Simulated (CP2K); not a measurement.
# Acetyl chloride: bond lengths and angles

Acetyl chloride (C₂H₃ClO), its geometry optimised with PBE in CP2K. Hydrogen atoms carry no label.

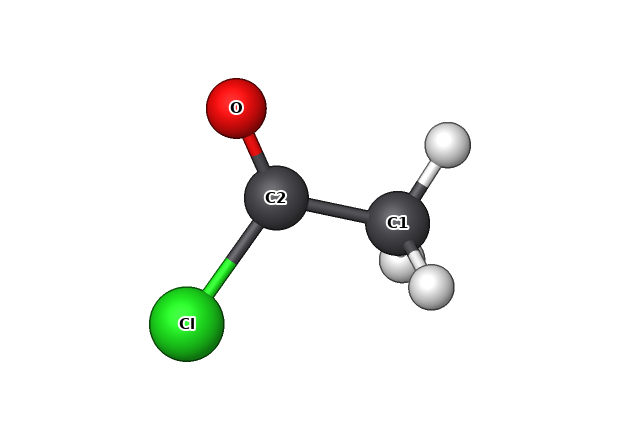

All atoms other than hydrogen lie in one plane, to within 0.01 Å. Among the bonds without hydrogen the shortest is a C–O bond with 1.197 Å, the longest a C–Cl bond with 1.824 Å.

| bond | length (Å) |
| --- | --- |
| C1–C2 | 1.499 |
| C2–Cl | 1.824 |
| C2–O | 1.197 |

| angle | degrees |
| --- | --- |
| C1–C2–Cl | 112.0 |
| C1–C2–O | 127.8 |
| Cl–C2–O | 120.2 |

The run (CP2K, relaxation, PBE, C2H3ClO, 7 atoms, basis TZV2P-MOLOPT) took 2.8 min on 2 threads of Intel Xeon Platinum 8259CL at 2.50GHz (Skylake/Cascade Lake), shared host.
